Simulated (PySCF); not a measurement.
**C3H7ClSi: geometry relaxation**

C3H7ClSi, SMILES C=C[SiH2]CCl, computed with PBE0-D3(BJ)/def2-SVP geometry optimisation, gas phase (PySCF 2.14.0).

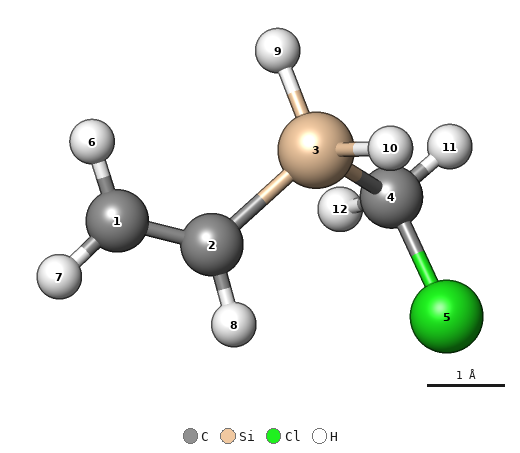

The starting structure (ball-and-stick view, seen at a tilt; atoms are numbered from 1 in the order of the input). Bond lengths as drawn: C–C 1.30 Å, C–Cl 1.76 Å, C–H 1.05 to 1.09 Å, C–Si 1.88 to 1.96 Å and H–Si 1.43 to 1.47 Å.

The input
```
{"job": {"xc": "PBE0", "basis": "def2-SVP", "d3": "d3bj", "grid": 1, "shake": 0.01, "kind": "geom"}, "charge": 0, "multiplicity": 1}
C     -2.238690    -0.277930     0.373290
C     -1.010520     0.067690     0.642990
Si     0.259730     0.586320    -0.635570
C      1.921040    -0.381720    -0.255980
Cl     2.495370     0.086730     1.345730
H     -2.641430    -0.237010    -0.642810
H     -2.956000    -0.545830     1.131840
H     -0.669190     0.050130     1.676000
H     -0.129370     0.238120    -1.971180
H      0.588350     2.013530    -0.506740
H      2.673620    -0.168010    -0.952280
H      1.746770    -1.460310    -0.214320
```

The first line tells a small driver script what to run in PySCF; the rest is the geometry in Å.

Launch command:
```bash
OMP_NUM_THREADS=1 python <driver script> task.json out
```

Output
```
step   0  E = -867.45616859  max force = 0.046360
step   1  E = -867.46306480  max force = 0.008941
step   2  E = -867.46358893  max force = 0.003715
step   3  E = -867.46368032  max force = 0.002194
step   4  E = -867.46371241  max force = 0.000285
step   5  E = -867.46371735  max force = 0.000344
optimisation converged
```

Trajectory as extended XYZ (Å, eV, eV/Å), 6 frames, from step=0 to step=5
```
12
Properties=species:S:1:pos:R:3:forces:R:3 step=0 energy=-23604.68466
C    -2.2387   -0.2779    0.3733   -1.7599  -0.1278  -0.9078
C    -1.0105    0.0677    0.6430    2.0747   0.5477  -0.0166
Si    0.2597    0.5863   -0.6356    1.1365  -0.7362   1.4853
C     1.9210   -0.3817   -0.2560   -2.3839   0.0442   0.8714
Cl    2.4954    0.0867    1.3457    0.2543   0.2458   0.6277
H    -2.6414   -0.2370   -0.6428   -0.0105  -0.1269  -0.1378
H    -2.9560   -0.5458    1.1318   -0.3792  -0.2595   0.5274
H    -0.6692    0.0501    1.6760    0.1266  -0.0016   0.3479
H    -0.1294    0.2381   -1.9712   -0.5106  -0.1995  -1.1504
H     0.5884    2.0135   -0.5067    0.0550   0.4467  -0.0629
H     2.6736   -0.1680   -0.9523    1.4541   0.3756  -1.3840
H     1.7468   -1.4603   -0.2143   -0.0570  -0.2085  -0.2001
12
Properties=species:S:1:pos:R:3:forces:R:3 step=1 energy=-23604.87231
C     0.7692    0.3154    2.2085    0.2492   0.0438   0.2255
C     2.0241    0.6758    2.5121   -0.1171  -0.0316   0.1150
Si    3.3860    1.0364    1.2928   -0.1991  -0.0614  -0.1740
C     4.8967   -0.0343    1.7159    0.4598   0.3184  -0.1398
Cl    5.5025    0.3785    3.3737   -0.1761  -0.0875  -0.3719
H     0.4282    0.2263    1.1769   -0.0716  -0.0324  -0.1973
H     0.0310    0.0873    2.9880    0.0205   0.0413  -0.0605
H     2.3021    0.7450    3.5724   -0.0363  -0.0118   0.0315
H     2.9051    0.7112   -0.0991    0.1111  -0.0131   0.1541
H     3.7944    2.4735    1.3231    0.0593  -0.0320   0.0442
H     5.7239    0.1568    0.9959   -0.2584  -0.0977   0.3304
H     4.6713   -1.1087    1.6964   -0.0414  -0.0361   0.0427
12
Properties=species:S:1:pos:R:3:forces:R:3 step=2 energy=-23604.88658
C     0.7942    0.3160    2.2003   -0.0393   0.0006   0.1123
C     2.0317    0.6752    2.5589    0.0706  -0.0089  -0.1229
Si    3.3684    1.0300    1.3074    0.0005   0.0161   0.0222
C     4.8899   -0.0266    1.6988    0.1911   0.0580  -0.0374
Cl    5.4983    0.3911    3.3382   -0.0429  -0.0113  -0.0520
H     0.4990    0.2245    1.1483   -0.0056  -0.0006   0.0219
H     0.0179    0.0993    2.9424   -0.0323  -0.0145  -0.0118
H     2.2916    0.7459    3.6242   -0.0745   0.0077  -0.0393
H     2.8816    0.6901   -0.0693   -0.0177  -0.0104   0.0414
H     3.7904    2.4625    1.3311    0.0240   0.0045   0.0113
H     5.7083    0.1571    0.9834   -0.0492  -0.0353   0.0624
H     4.6630   -1.1021    1.6929   -0.0246  -0.0060  -0.0080
12
Properties=species:S:1:pos:R:3:forces:R:3 step=3 energy=-23604.88906
C     0.7792    0.3122    2.2115   -0.0103   0.0072  -0.1128
C     2.0256    0.6715    2.5370    0.0557  -0.0037   0.0410
Si    3.3773    1.0308    1.3001   -0.0313  -0.0066  -0.0052
C     4.9024   -0.0220    1.6945   -0.0216  -0.0398   0.0306
Cl    5.4821    0.3853    3.3409    0.0192   0.0160   0.0642
H     0.4614    0.2097    1.1661   -0.0033  -0.0002   0.0424
H     0.0154    0.1068    2.9698    0.0021  -0.0086   0.0055
H     2.2825    0.7495    3.6012    0.0089   0.0239   0.0147
H     2.9026    0.6928   -0.0775   -0.0316  -0.0053  -0.0272
H     3.8044    2.4619    1.3363   -0.0105   0.0027   0.0146
H     5.7287    0.1622    0.9953    0.0314   0.0103  -0.0481
H     4.6728   -1.0975    1.6812   -0.0087   0.0042  -0.0197
12
Properties=species:S:1:pos:R:3:forces:R:3 step=4 energy=-23604.88994
C     0.7839    0.3125    2.2071   -0.0097  -0.0047   0.0104
C     2.0281    0.6726    2.5420    0.0143  -0.0055  -0.0089
Si    3.3752    1.0298    1.3020    0.0063   0.0007  -0.0076
C     4.9031   -0.0225    1.6953   -0.0067  -0.0007   0.0069
Cl    5.4864    0.3851    3.3428   -0.0019   0.0011   0.0031
H     0.4678    0.2090    1.1626    0.0147  -0.0003  -0.0020
H     0.0178    0.1038    2.9624   -0.0045   0.0014   0.0022
H     2.2822    0.7551    3.6068   -0.0083   0.0068   0.0019
H     2.8915    0.6911   -0.0740   -0.0100  -0.0034  -0.0008
H     3.7985    2.4621    1.3375    0.0005   0.0004   0.0056
H     5.7275    0.1622    0.9919    0.0083   0.0039  -0.0057
H     4.6725   -1.0977    1.6803   -0.0030   0.0005  -0.0052
12
Properties=species:S:1:pos:R:3:forces:R:3 step=5 energy=-23604.89007
C     0.7867    0.3101    2.2078    0.0110  -0.0025  -0.0011
C     2.0293    0.6733    2.5456   -0.0019  -0.0042   0.0107
Si    3.3736    1.0298    1.3031    0.0126   0.0031  -0.0010
C     4.9028   -0.0217    1.6940   -0.0010   0.0046  -0.0041
Cl    5.4863    0.3842    3.3423   -0.0045  -0.0026  -0.0107
H     0.4818    0.2029    1.1606   -0.0177  -0.0064  -0.0047
H     0.0153    0.1031    2.9584    0.0051   0.0019  -0.0024
H     2.2805    0.7614    3.6107   -0.0056   0.0068  -0.0008
H     2.8844    0.6900   -0.0713   -0.0020  -0.0010   0.0062
H     3.7953    2.4627    1.3386    0.0021  -0.0012   0.0005
H     5.7268    0.1642    0.9897    0.0003   0.0014   0.0079
H     4.6716   -1.0968    1.6771    0.0015   0.0000  -0.0005
```

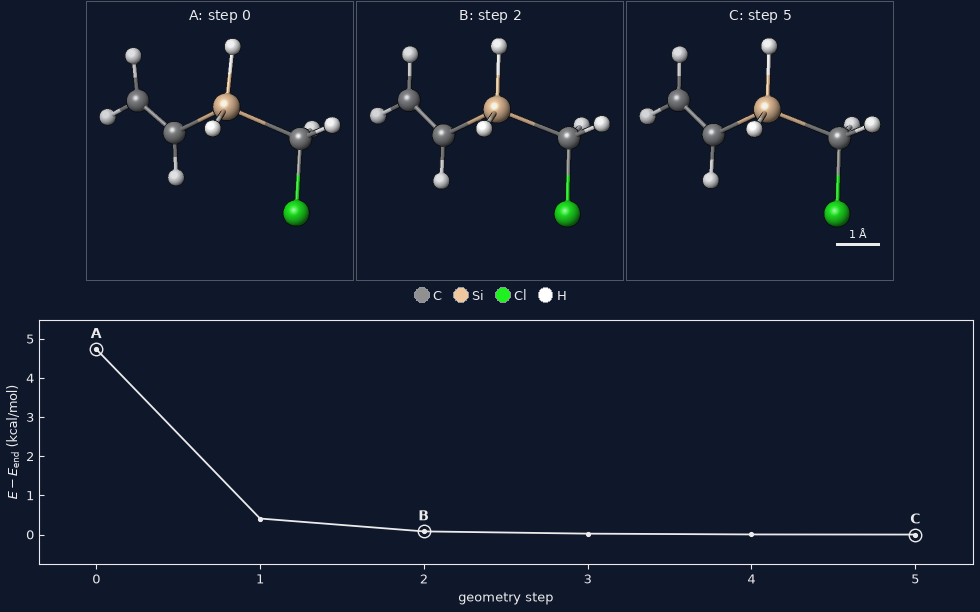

Frames of the relaxation (ball-and-stick view, seen at a tilt) above the curves, on which the letters mark them (steps are counted from 0).

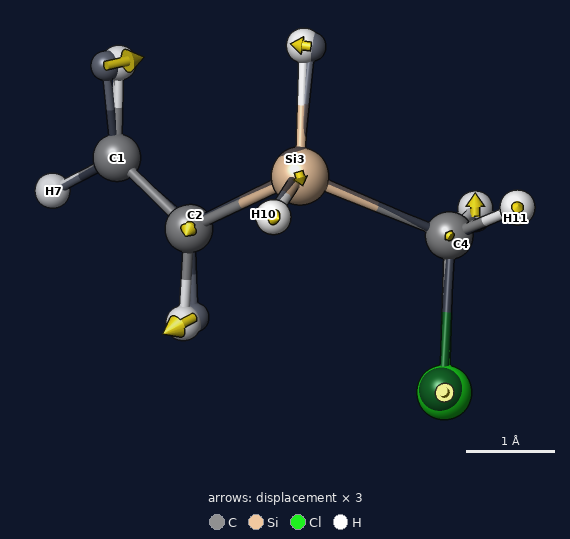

Start (faint) and end (solid) with the displacements as yellow arrows, magnified 3 times (ball-and-stick view, seen at a tilt). The two geometries are laid on each other by the best rigid fit. H6 moves most after the best rigid fit: 0.18 Å. Largest moves by element: H 0.18 Å, Cl 0.09 Å, C 0.07 Å, Si 0.06 Å. Distances before and after: Si3–H9 1.434 → 1.498 Å, Si3–C4 1.960 → 1.897 Å, C4–H11 1.047 → 1.100 Å, C1–C2 1.304 → 1.338 Å. Among the angles that change: C2–Si3–H9 112.6° → 109.4°, H9–Si3–H10 112.2° → 109.4°, C4–Si3–H9 106.9° → 109.1°. Over 5 geometry steps the energy falls by 4.74 kcal/mol. The largest force component goes from 2.4 to 0.018 eV/Å. (Atoms are counted from 1 in the order of the input.)

Summary

```csv
quantity,value
outcome,converged
total energy,−867.463717 hartree
dipole moment,1.58 D
point group,C1
hardware,"1 CPU thread, shared host"
wall time,25 s
peak memory,0.46 GiB
```

Hardware: one thread of Arm Neoverse V2. The machine was shared with other jobs.
